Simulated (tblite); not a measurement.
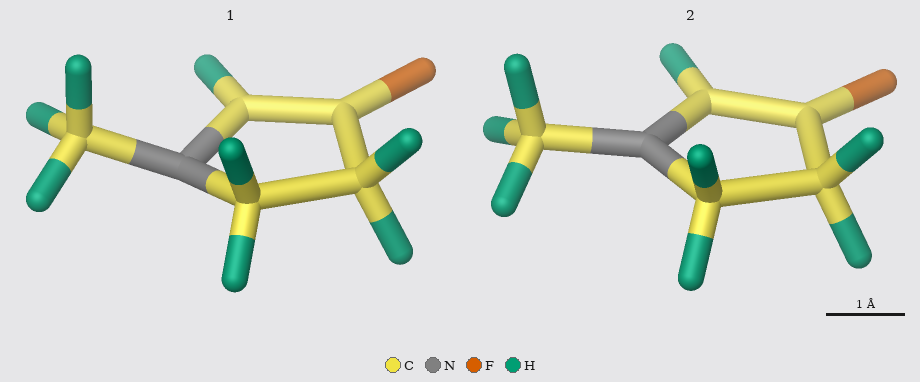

Two geometries of C5H8FN, drawn at one scale. One is the start of a relaxation, the other its converged end. A stick model, seen from a free direction.

Level of theory: GFN2-xTB geometry optimisation, gas phase in tblite 0.8.0. 

Which of the two is the end point?

Structure 1 is the relaxed one. After 59 geometry steps the energy has fallen by 3.48 kcal/mol. The atom that moves furthest after the best rigid fit is the N atom (0.33 Å). Largest moves by element: N 0.33 Å, H 0.29 Å, F 0.20 Å, C 0.11 Å. Some distances before and after: C–N 1.356 → 1.392 Å, C–C 1.554 → 1.538 Å, C–N 1.454 → 1.440 Å, C–F 1.336 → 1.349 Å. Among the angles between lasting bonds that change: C–N–C 127.5° → 119.3°, C–N–C 120.5° → 116.4°, C–N–C 111.5° → 107.5°.

Run time: the GFN2-xTB geometry optimisation behind this (15 atoms in its input) needed 0.89 s of wall time on one thread of AMD EPYC, with a peak memory of 0.18 GiB. The host was shared with other jobs.
